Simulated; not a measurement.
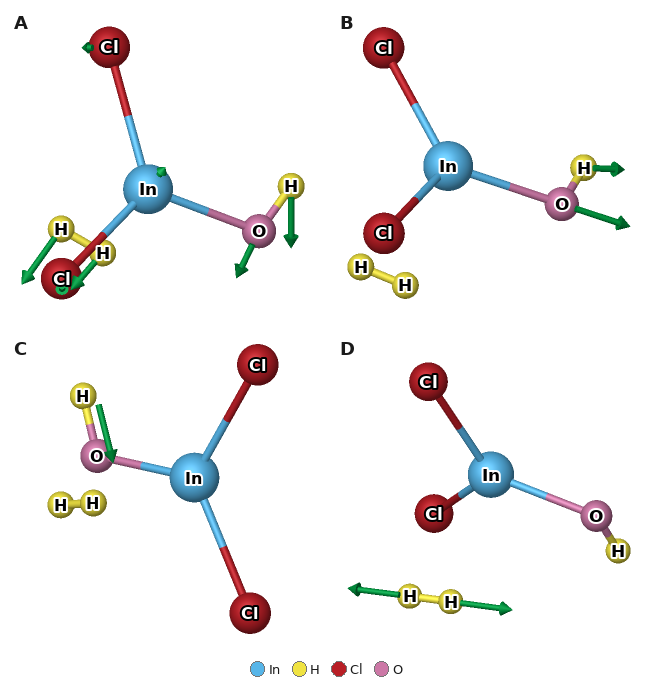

4 normal modes of one molecule or complex, as arrows. Harmonic vibrations computed with RKS PBE0-D4/def2-TZVP, core potentials on In at a stationary point of the same level.

Question: Match the panels to the wavenumbers 115 cm⁻¹, 622 cm⁻¹, 3876 cm⁻¹, 4324 cm⁻¹.

Answer: A: 115 cm⁻¹
B: 622 cm⁻¹, In–O stretching
C: 3876 cm⁻¹, O–H stretching
D: 4324 cm⁻¹, H–H stretching

Cost: a run of the PBE0-D4/def2-TZVP vibrational analysis behind this (7 atoms in its input) took 74 s of wall time on 4 threads of Arm Neoverse V2. The host was shared, so the time is rough. The program was a development build.
